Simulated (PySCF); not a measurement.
# C$_{5}$H$_{7}$NOS (SMILES CS/C=C/OCC#N): what the fields show

```xyz
15

C     3.1106    1.0175    0.2689
S     2.3828   -0.6415    0.0935
C     0.6944   -0.2349    0.2929
C    -0.2638   -1.1470    0.4167
O    -1.5890   -0.8097    0.5883
C    -2.2596   -0.4167   -0.5983
C    -3.5836    0.0659   -0.2642
N    -4.6276    0.4534   -0.0130
H     2.8788    1.4127    1.2533
H     4.1835    0.8983    0.1608
H     2.7305    1.6691   -0.5125
H     0.4762    0.8224    0.3011
H    -0.0529   -2.2098    0.4190
H    -1.7173    0.3903   -1.1166
H    -2.3631   -1.2701   -1.2898
```

Geometry: GFN2-xTB.

These are results of PBE0/pcSseg-1, SCF density, in a dimethylsulfoxide solvent model, non-relativistic in PySCF 2.14.0, not measurements.

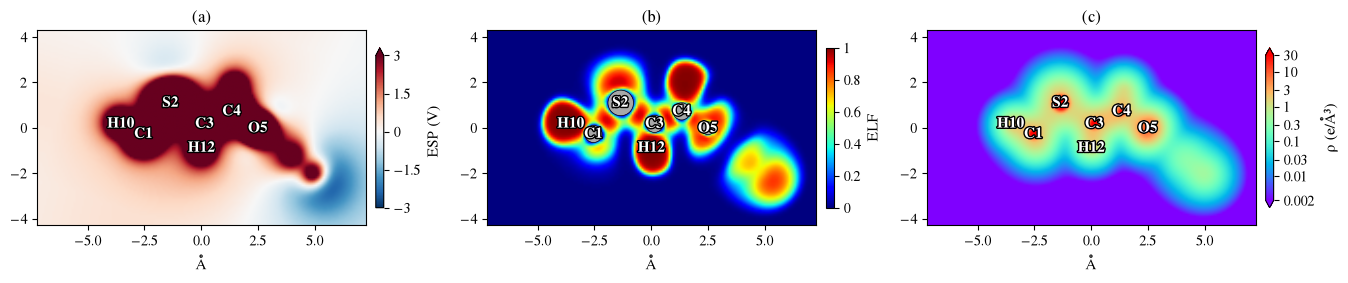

Figure 1. (a) electrostatic potential; (b) electron localisation function; (c) total electron density on the plane of atoms C1, S2 and C3. Grey discs cover the atomic cores in the ELF map.

### What does the map show?

- Atoms in the plane: C, S, O and H.
- C–C (1.33 Å): ρ at the midpoint is about 2.3 e/Å³; the ELF peaks at about 0.90 between the atoms: a short, multiple covalent bond.
- C–O (1.38 Å): ρ at the midpoint is about 2.2 e/Å³, with its minimum of 1.9 e/Å³ about 0.5 Å from C; the ELF peaks at about 0.90 between the atoms: a shared but strongly polarised pair.
- C–S (1.75 Å): ρ at the midpoint is about 1.4 e/Å³; the ELF peaks at about 0.95 between the atoms, as expected for a shared electron pair.
- C–H (1.08 Å): the density is about 2.1 e/Å³ at the midpoint; the ELF climbs to about 1 towards the hydrogen, as it does in any bond to H: an ordinary covalent bond to hydrogen.
- The ELF also peaks beside N8, O5 and S2, away from the bonds: lone-pair regions.
- In this plane, outside the dense part of the molecule, the potential is most negative (−2.4 V) near N8, which lies off the plane.

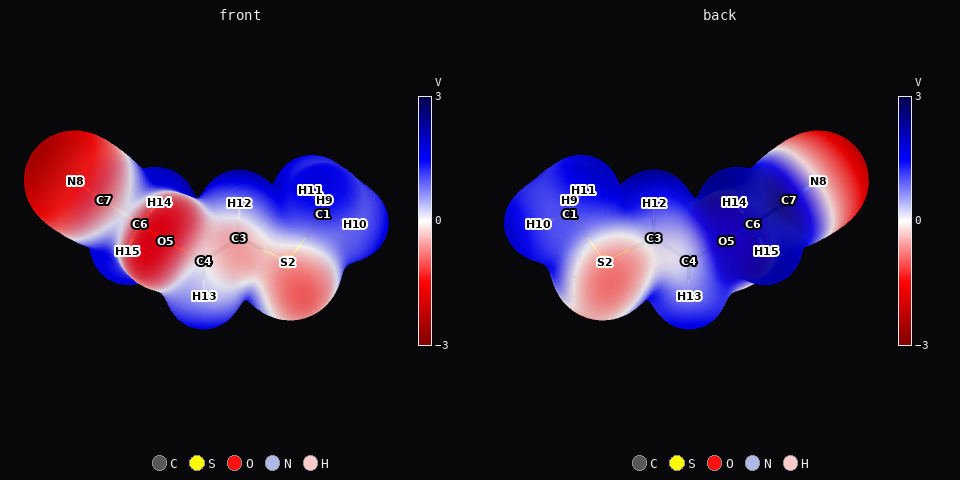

Figure 2. The molecular electrostatic potential painted on the density surface at 0.004 e/bohr³, seen from the front and from behind; red is negative and blue positive.

### Which sites attract a positive test charge, and which a negative one?

A positive charge is drawn to the negative regions and a negative charge to the positive ones. The most negative region (about −2.4 V, or −55 kcal/mol for a unit charge) lies over N8, the most positive (about +2.4 V, or +55 kcal/mol for a unit charge) over C6 and H14. N8 is a likely acceptor of a hydrogen bond.

The PBE0/pcSseg-1 NMR shielding run behind this (15 atoms in its input) took 23 s (wall time) on one thread of Arm Neoverse V2, with a peak memory of 0.9 GiB. The host was shared with other jobs, which can slow a run.
